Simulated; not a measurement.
**AlH$_{3}$O$_{3}$ (SMILES [OH][Al]([OH])[OH]): density, localisation and related maps**

Input

```
crystal:
  periodic: [false, false, false]
  atoms:
    - {symbol: Al, position_ang: [-1.313725, -0.351784, 1.158693]}
    - {symbol: O, position_ang: [-2.787172, 0.338521, 1.634428]}
    - {symbol: O, position_ang: [-0.060289, -0.534367, 2.285391]}
    - {symbol: O, position_ang: [-1.093732, -0.859502, -0.443717]}
    - {symbol: H, position_ang: [-2.967216, 0.642748, 2.524831]}
    - {symbol: H, position_ang: [0.791913, -0.917106, 2.073152]}
    - {symbol: H, position_ang: [-1.765928, -0.781139, -1.121803]}
basis:
  gaussian:
    orbitals: def2-TZVPD
hamiltonian:
  xc: {name: PBE0}
output: {forces: true, orbitals: {seedname: orbitals}}
```

Run with:

```sh
dft run input.yaml --threads 2 --pin off --max-ram 5220MiB --events-out events.jsonl --progress --plain --runs-dir runs
```

Geometry: PBE0-D4/def2-SVP.

All numbers below come from an electronic-structure code, isolated molecule in a Gaussian basis; Kohn-Sham density functional theory, functional PBE0.

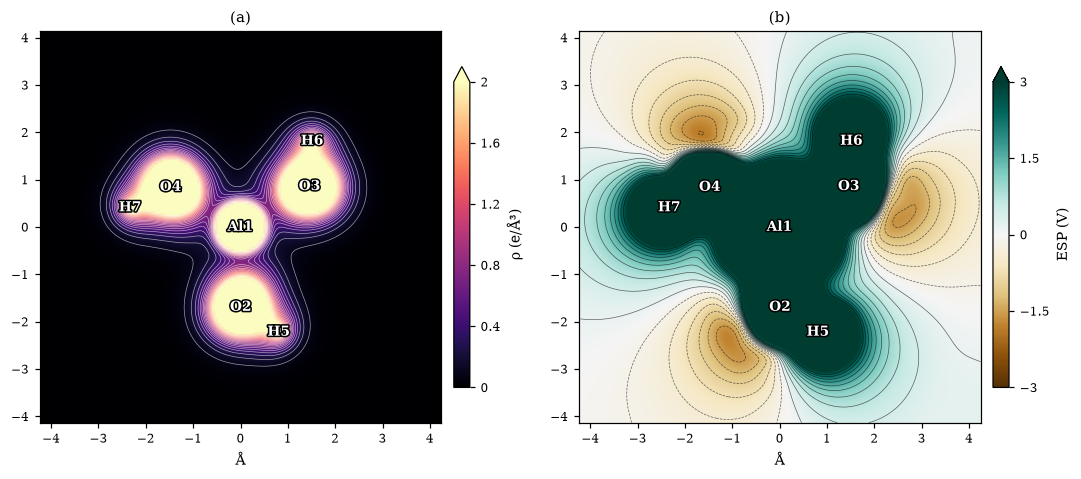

Figure 1. (a) total electron density; (b) molecular electrostatic potential on the molecular plane.

Interpret the plot.

The section cuts through Al, O and H sites. Al–O (1.70 Å): ρ is about 0.91 e/Å³ halfway. O–H (0.96 Å): the density is about 3.8 e/Å³ at the midpoint. In this plane, outside the dense part of the molecule, the potential is most negative (−1.9 V) near O2, O3 and O4.

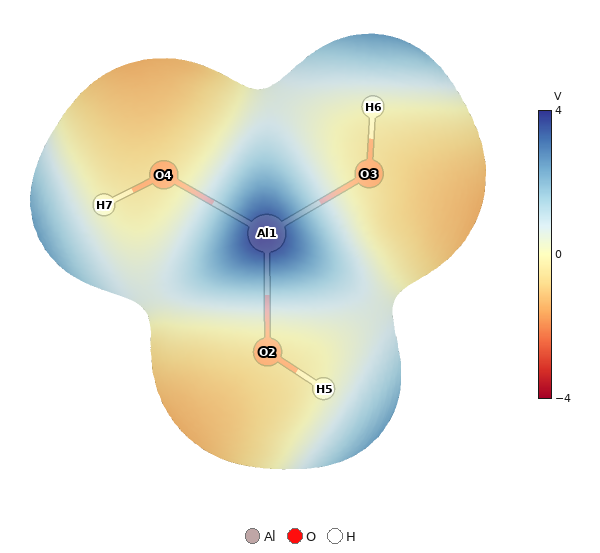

Figure 2. The molecular electrostatic potential painted on the density surface at 0.002 e/bohr³, seen across its widest extent; the colour scale runs from red (negative) to blue (positive).

Which sites attract a positive test charge, and which a negative one?

A positive charge is drawn to the negative regions and a negative charge to the positive ones. The most negative region (about −1.4 V, or −32 kcal/mol for a unit charge) lies over O2, O3 and O4, the most positive (about +3.7 V, or +85 kcal/mol for a unit charge) over Al1.

How polar is the molecule by this calculation?

Its dipole moment is zero.

The run behind this (7 atoms in its input) needed 3.6 s (wall time) on 2 threads of Arm Neoverse V2. The host was shared, so the time is rough. The program was a development build.
